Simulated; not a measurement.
# Mg/GaN/Mg: the effect of an inserted layer, part 2 of 6

Aim: how does a layer inserted at one face change the conductance of Mg/GaN/Mg? Both electrodes are Mg hcp(0001); the barrier is GaN wurtzite(0001) (whole bilayers). In the first transport cell, after relaxation, the nearest pair of electrode and barrier is Mg–N at 2.45 Å, at a slant, at the lower face and Mg–Ga at 2.99 Å, at a slant, at the upper one. Added layers are forced onto the same net, whatever their own spacing. All share a net of side 3.22 Å, which strains the lower electrode by +0.9 % and the barrier by +0.0 %, against typed lattice constants near PBE's. The first steps treat the bulk electrodes alone.

PBE DFT, plane waves, PAW files (the session's first sound run).

So far. Step 2 (The strained electrode): Little changed from the start: no atom moved by 0.005 Å and no cell edge by 0.1 %.

**3. Relaxation, 16 atoms**

System of this step: Mg/GaN/Mg. The cell holds 16 atoms: 8 Mg, 4 N and 4 Ga. Cell: a = 3.220 Å, b = 3.220 Å, c = 43.022 Å, α = 90.0°, β = 90.0°, γ = 120.0°. Vacuum lies along c.

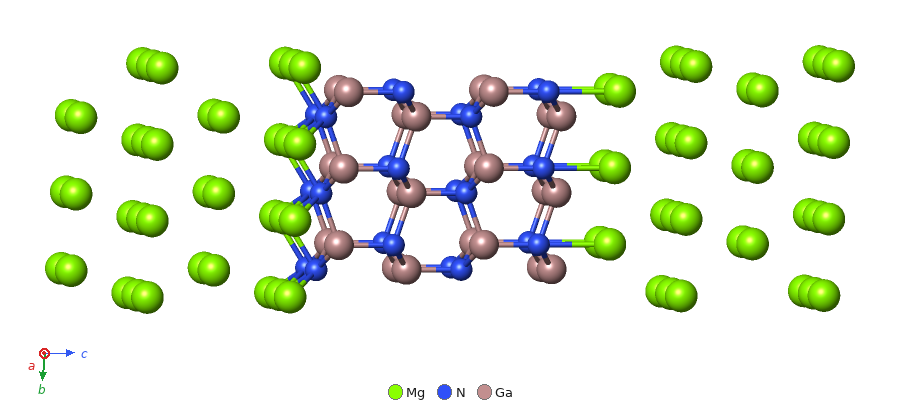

The cell of this step (magnesium green, nitrogen blue, gallium pink). Bonds to atoms that aren't drawn are left out. 2×3×1 cells are drawn. Some periodic images of atoms are drawn too.

Tunnelling depends exponentially on distance, so the interfaces are relaxed first. A short slab in vacuum serves: only the barrier and the layers next to it are taken over, and later cells can add or drop layers in the barrier's middle. The dipole correction removes the field that unlike faces would set up across the vacuum.

File input.yaml:

```yaml
crystal:
  lattice:
    - [3.22, 0.0, 0.0]
    - [-1.61, 2.7886018002, 0.0]
    - [0.0, 0.0, 43.0216461895]
  atoms:
    - { symbol: Mg, position: [0.33333333, 0.66666667, 0.185952903] }
    - { symbol: Mg, position: [0.0, 0.0, 0.245874295] }
    - { symbol: Mg, position: [0.33333333, 0.66666667, 0.3057956871] }
    - { symbol: Mg, position: [0.0, 0.0, 0.3657170791] }
    - { symbol: "N", position: [0.33333333, 0.66666667, 0.3917335312] }
    - { symbol: Ga, position: [0.66666667, 0.33333333, 0.4067148268] }
    - { symbol: "N", position: [0.66666667, 0.33333333, 0.4526331069] }
    - { symbol: Ga, position: [0.33333333, 0.66666667, 0.4676144025] }
    - { symbol: "N", position: [0.33333333, 0.66666667, 0.5135326826] }
    - { symbol: Ga, position: [0.66666667, 0.33333333, 0.5285139783] }
    - { symbol: "N", position: [0.66666667, 0.33333333, 0.5744322584] }
    - { symbol: Ga, position: [0.33333333, 0.66666667, 0.589413554] }
    - { symbol: Mg, position: [0.66666667, 0.33333333, 0.6342829209] }
    - { symbol: Mg, position: [0.0, 0.0, 0.6942043129] }
    - { symbol: Mg, position: [0.66666667, 0.33333333, 0.754125705] }
    - { symbol: Mg, position: [0.0, 0.0, 0.814047097] }
kpoints:
  mp_grid: { grid: [8, 8, 1] }
scf:
  occupations: { method: fermi_dirac, width: 0.1 }
  max_iter: 150
hamiltonian:
  xc: pbe
efield:
  axis: 3
  dipole_correction: true
relax:
  f_tol: 0.04
  max_steps: 60
output:
  forces: true
```

Command:

```console
$ dft run input.yaml --threads 4 --pin off --max-ram 10240MiB --backend cpu --events-out ev --progress --plain --runs-dir out
```

Numbers of over 12 decimals in the logs are rounded to 6 here.

What it wrote:

```text
[...]
Crystal: 16 atoms, lattice volume = 386.304 Å³
Basis set: ecut = 420 eV, 7703 PW (Γ), exchange–correlation on 48×48×576 points (8 copies of the dense FFT grid, shifted against one another)
Bands: 92, of which v1, the nominal top of the filled ones, is band 76 counted from 1 (75 counted from 0)
Symmetry: 6 space group operations
[...]
k-points: 10 of 64 (time reversal used)
[...]
SCF iter   1: F=—  HF=-32059.716033 eV  |F-HF|=—  |Δ(HF+E_count)|=         —  Δρ=4.87e-3  dr2=8.07e0  ethr=1.77e-3  p=-0.008 e·Å  D=-3.90e-3 V/Å  ΔV_dip=0.17 eV  dr2_dipole=1.66e0  V_vac-E_F(+/−)=3.67/3.50 eV  ⟨swp⟩=8.3  Hψ=4012  notcnv=0  defer=19
efield: sawtooth ramp at fractional position 0.9500 (placed from the atoms, in the widest stretch of the axis that holds none; the zero of the levels goes with the place), width 0.1000; the density the first Hamiltonian is built on has a dipole p = -0.008 e·Å; the dipole correction subtracts the counter field D = -3.90e-3 V/Å, which shifts the + side's vacuum level by +0.17 eV against the − side's; the planar-averaged density in the ramp window peaks in size at 4.7e-5 e/Å³
[...]
SCF iter   2: F=—  HF=-32059.550001 eV  |F-HF|=—  |Δ(HF+E_count)|=   1.66e-1  Δρ=1.71e-3  dr2=3.21e-1  ethr=1.77e-3  p=-0.006 e·Å  D=-2.96e-3 V/Å  ΔV_dip=0.13 eV  dr2_dipole=1.78e-1  V_vac-E_F(+/−)=3.79/3.66 eV  ⟨swp⟩=1.8  Hψ=1079  notcnv=0  defer=31
[...]
SCF iter   7: F=-32059.541735 eV  HF=-32059.541754 eV  |F-HF|=1.92e-5  |Δ(HF+E_count)|=   5.54e-7  Δρ=2.78e-5  dr2=1.47e-5  ethr=2.63e-8  p=-0.003 e·Å  D=-1.48e-3 V/Å  ΔV_dip=0.06 eV  dr2_dipole=7.00e-6  V_vac-E_F(+/−)=3.80/3.74 eV  ⟨swp⟩=4.0  Hψ=2804  notcnv=0
WARN: efield: at this solve's end the planar-averaged density reaches 1.95e-5 e/Å³ inside the ramp window [0.9268, 0.0732] (bound 1e-5 e/Å³); the window's nearer edge stands 4.85 Å from this solve's nearest atom along the axis. Its work functions, free energy, forces, stress, dipole, levels and responses can be off, and this figure does not tell by how much. A short vacuum, a low `basis.ecutwfc` or `basis.ecutrho_ratio` and negative occupations (`scf.occupations.method`) can put density there. See the manual's quickstart, § The vacuum guard
SCF 1 converged in 7 iterations: F = -32059.541735 eV  dr2 = 1.47e-5
[...]
relax step   1: F+E_penalty+E_count = -32059.54173462 eV  Δ(F+E_penalty+E_count) = +0.000e0 eV  max|allowed force component| = 3.577e0 eV/Å  Δτ_max = 0.0000 Å  (7 SCF iters, dr2 threshold 4.00e-5 eV, accepted)
[...]
SCF iter   1: F=—  HF=-32060.354116 eV  |F-HF|=—  |Δ(HF+E_count)|=         —  Δρ=4.95e-3  dr2=3.81e-1  ethr=2.45e-4  p=-0.003 e·Å  D=-1.48e-3 V/Å  ΔV_dip=0.06 eV  dr2_dipole=1.24e-1  V_vac-E_F(+/−)=3.80/3.73 eV  ⟨swp⟩=1.0  Hψ=3248  notcnv=0  defer=30
efield: sawtooth ramp at fractional position 0.9500 (handed on by an earlier solve), width 0.1000; the density the first Hamiltonian is built on has a dipole p = -0.003 e·Å; the dipole correction subtracts the counter field D = -1.48e-3 V/Å, which shifts the + side's vacuum level by +0.06 eV against the − side's; the planar-averaged density in the ramp window peaks in size at 2.5e-5 e/Å³
[...]
SCF iter   2: F=—  HF=-32060.333886 eV  |F-HF|=—  |Δ(HF+E_count)|=   2.02e-2  Δρ=2.05e-3  dr2=5.52e-2  ethr=2.45e-4  p=-0.006 e·Å  D=-2.61e-3 V/Å  ΔV_dip=0.11 eV  dr2_dipole=1.81e-2  V_vac-E_F(+/−)=3.82/3.71 eV  ⟨swp⟩=2.0  Hψ=1244  notcnv=0  defer=30
[...]
SCF iter   6: F=-32060.326336 eV  HF=-32060.326355 eV  |F-HF|=1.91e-5  |Δ(HF+E_count)|=   1.83e-5  Δρ=3.20e-5  dr2=2.04e-5  ethr=6.58e-8  p=-0.005 e·Å  D=-2.18e-3 V/Å  ΔV_dip=0.09 eV  dr2_dipole=1.86e-6  V_vac-E_F(+/−)=3.81/3.72 eV  ⟨swp⟩=3.0  Hψ=3179  notcnv=0
[...]
SCF 2 converged in 6 iterations: F = -32060.326336 eV  dr2 = 2.04e-5
relax step   2: F+E_penalty+E_count = -32060.32633587 eV  Δ(F+E_penalty+E_count) = -7.846e-1 eV  max|allowed force component| = 1.876e0 eV/Å  Δτ_max = 0.1947 Å  (6 SCF iters, dr2 threshold 1.00e-4 eV, accepted)
[...]
SCF iter   6: F=-32060.710844 eV  HF=-32060.710885 eV  |F-HF|=4.15e-5  |Δ(HF+E_count)|=   5.96e-5  Δρ=5.92e-5  dr2=3.49e-5  ethr=6.58e-8  p=-0.007 e·Å  D=-3.09e-3 V/Å  ΔV_dip=0.13 eV  dr2_dipole=7.38e-6  V_vac-E_F(+/−)=3.80/3.67 eV  ⟨swp⟩=3.0  Hψ=3351  notcnv=0
[...]
SCF 3 converged in 6 iterations: F = -32060.710844 eV  dr2 = 3.49e-5
[...]
relax step   3: F+E_penalty+E_count = -32060.71084359 eV  Δ(F+E_penalty+E_count) = -3.845e-1 eV  max|allowed force component| = 7.432e-1 eV/Å  Δτ_max = 0.2000 Å  (6 SCF iters, dr2 threshold 1.00e-4 eV, accepted)
[...]
relax step   4: F+E_penalty+E_count = -32060.81786540 eV  Δ(F+E_penalty+E_count) = -1.070e-1 eV  max|allowed force component| = 2.243e-1 eV/Å  Δτ_max = 0.1917 Å  (6 SCF iters, dr2 threshold 8.67e-5 eV, accepted)
[...]
relax step   5: F+E_penalty+E_count = -32060.84061572 eV  Δ(F+E_penalty+E_count) = -2.275e-2 eV  max|allowed force component| = 3.190e-2 eV/Å  Δτ_max = 0.1399 Å  (6 SCF iters, dr2 threshold 4.58e-6 eV, accepted)
[...]
relax step   6: F+E_penalty+E_count = -32060.84061994 eV  Δ(F+E_penalty+E_count) = -4.217e-6 eV  max|allowed force component| = 3.192e-2 eV/Å  Δτ_max = 0.0000 Å  (5 SCF iters, accepted)
SCF iter   1: F=—  HF=-32060.841975 eV  |F-HF|=—  |Δ(HF+E_count)|=         —  Δρ=6.80e-4  dr2=1.47e-2  ethr=6.24e-5  p=-0.006 e·Å  D=-2.68e-3 V/Å  ΔV_dip=0.12 eV  dr2_dipole=3.59e-3  V_vac-E_F(+/−)=3.76/3.65 eV  ⟨swp⟩=4.8  Hψ=1842  notcnv=0  defer=34
[...]
SCF iter   7: F=-32060.841830 eV  HF=-32060.841830 eV  |F-HF|=3.91e-8  |Δ(HF+E_count)|=   5.00e-8  Δρ=2.49e-6  dr2=5.99e-8  ethr=6.58e-11  p=-0.005 e·Å  D=-2.49e-3 V/Å  ΔV_dip=0.11 eV  dr2_dipole=9.73e-9  V_vac-E_F(+/−)=3.76/3.65 eV  ⟨swp⟩=3.3  Hψ=3285  notcnv=0
[...]
SCF 7 converged in 7 iterations: F = -32060.841830 eV  dr2 = 5.99e-8
relax step   7: F+E_penalty+E_count = -32060.84182981 eV  Δ(F+E_penalty+E_count) = -1.210e-3 eV  max|allowed force component| = 9.995e-3 eV/Å  Δτ_max = 0.0398 Å  (7 SCF iters, accepted)
SCF converged after 7 iterations
Free energy (F): -32060.841830 eV
[...]
Internal energy: -32060.718792 eV  (E = F + TS)
E sigma→0 (E₀):  -32060.780311 eV
Entropy (-TS):   -0.123038 eV (-7.690 meV/atom)
Fermi energy:    4.400481 eV
Dipole field:    D = -0.002589 V/Å  (p = -0.005526 e·Å, saw-weighted, corrected)
Work function:   Φ+ = 3.7609 eV   Φ− = 3.6501 eV
Levels:          The Fermi level and band energies are counted from a zero that moves with the ramp; work functions are not
Vacuum region:   at the solve's end the planar-averaged density reaches 6.57e-5 e/Å³ inside the ramp window [0.9268, 0.0732] (bound 1e-5 e/Å³)
[...]
--- Forces (eV/Å), atoms counted from 1 ---
  atom   1  Mg     0.00000000    -0.00000000     0.00140397
  atom   2  Mg    -0.00000000     0.00000000    -0.00120196
  atom   3  Mg     0.00000000    -0.00000000    -0.00214541
  atom   4  Mg    -0.00000000    -0.00000000     0.00720495
  atom   5  N      0.00000000    -0.00000000    -0.00683215
  atom   6  Ga     0.00000000     0.00000000    -0.00095255
  atom   7  N      0.00000000     0.00000000     0.00404246
  atom   8  Ga     0.00000000    -0.00000000    -0.00999777
  atom   9  N      0.00000000    -0.00000000     0.00746638
  atom  10  Ga     0.00000000     0.00000000    -0.00438042
  atom  11  N      0.00000000     0.00000000     0.00499359
  atom  12  Ga     0.00000000    -0.00000000    -0.00209602
  atom  13  Mg    -0.00000000     0.00000000     0.00011742
  atom  14  Mg     0.00000000    -0.00000000     0.00326524
  atom  15  Mg     0.00000000     0.00000000     0.00149339
  atom  16  Mg     0.00000000    -0.00000000    -0.00242136
  max |Σ_I F_I| component: 4.02e-5 eV/Å
--- Relaxed structure (7 steps of the walk, 7 accepted, 0 SCFs on fresh bases) ---
  F+E_penalty+E_count = -32060.84182981 eV   max|allowed force component| = 9.995e-3 eV/Å
  atoms:
    - { symbol: Mg, position: [0.333333, 0.666667, 0.174325] }
    - { symbol: Mg, position: [-1.9268129341175426e-17, 0, 0.234625] }
    - { symbol: Mg, position: [0.333333, 0.666667, 0.293296] }
    - { symbol: Mg, position: [-2.4019803677761824e-17, 0, 0.351694] }
    - { symbol: N, position: [0.333333, 0.666667, 0.388671] }
    - { symbol: Ga, position: [0.666667, 0.333333, 0.407118] }
    - { symbol: N, position: [0.666667, 0.333333, 0.452248] }
    - { symbol: Ga, position: [0.333333, 0.666667, 0.468115] }
    - { symbol: N, position: [0.333333, 0.666667, 0.513307] }
    - { symbol: Ga, position: [0.666667, 0.333333, 0.529220] }
    - { symbol: N, position: [0.666667, 0.333333, 0.574497] }
    - { symbol: Ga, position: [0.333333, 0.666667, 0.591695] }
    - { symbol: Mg, position: [0.666667, 0.333333, 0.646148] }
    - { symbol: Mg, position: [2.1129394771625913e-17, 0, 0.706540] }
    - { symbol: Mg, position: [0.666667, 0.333333, 0.766383] }
    - { symbol: Mg, position: [2.1680999985434254e-17, 0, 0.826705] }
```

The job ended after 50 s (4 threads of Arm Neoverse V1, shared host; peak memory 1.1 GiB).

Relaxation path:

```
step  energy less that of the first step (eV)  largest force component (eV/Å)
   1                                   0.0000                          3.5770
   2                                  -0.7846                          1.8765
   3                                  -1.1691                          0.7432
   4                                  -1.2761                          0.2243
   5                                  -1.2989                          0.0319
   6                                  -1.2989                          0.0319
   7                                  -1.3001                          0.0100
```

The run keeps the 6 symmetry operations that it works with, so distortions that break them were not tested.

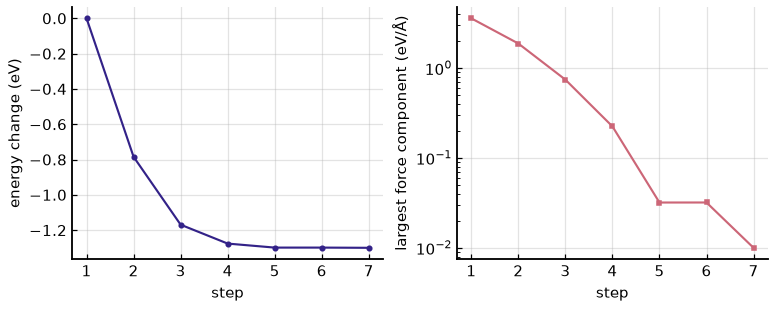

Energy and largest force along the relaxation.

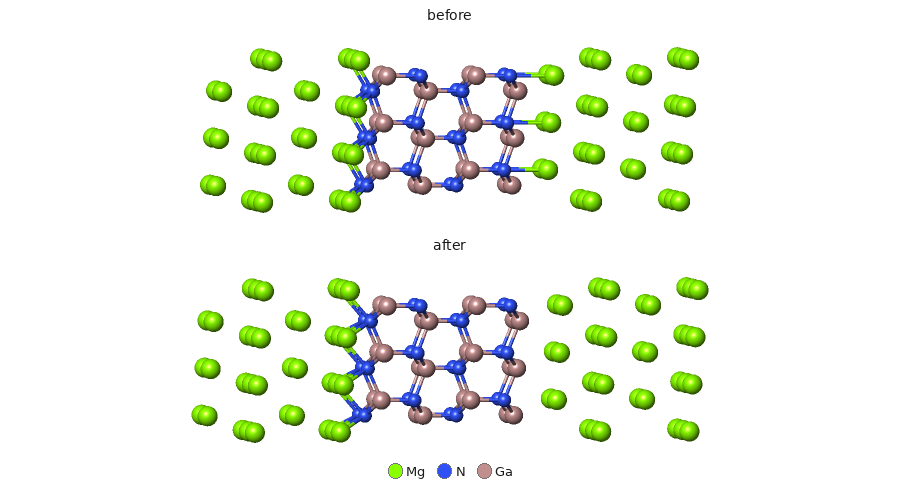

Before and after, at one scale. Bonds to atoms that aren't drawn are left out.

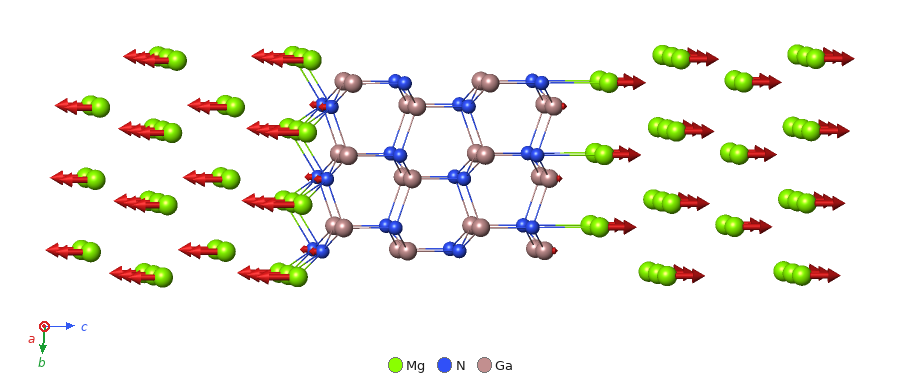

Displacements in the relaxation, exaggerated; the longest in the cell stands for 0.60 Å. Bonds to atoms that aren't drawn are left out. 2×3×1 cells are drawn. Some periodic images of atoms are drawn too.

The atoms that moved most (Å):

```
atom     dx     dy      dz  length
 Mg4  0.000  0.000  -0.603   0.603
Mg16  0.000  0.000   0.545   0.545
 Mg3  0.000  0.000  -0.538   0.538
Mg14  0.000  0.000   0.531   0.531
Mg15  0.000  0.000   0.527   0.527
Mg13  0.000  0.000   0.510   0.510
 Mg1  0.000  0.000  -0.500   0.500
 Mg2  0.000  0.000  -0.484   0.484
```

Numbers from this step:

```
free energy  : -32060.8418 eV
Fermi energy : 4.400 eV
```

The largest force component on a free atom ends at 0.0100 eV/Å. At one or more of this run's solves the program warned of density in the dipole ramp over its bound, where dipole, forces and levels can be off.

[end of part 2 of 6]

[Logs are printed without paths, hosts, clocks, repeated set-up lines and the standing remarks that a program may print on its own settings, such as how far it seeks lower states.]

[Hosts, paths, dates, database ids (printed as entryN), source tags and the programs' standing remarks are cut or masked in the printed files.]
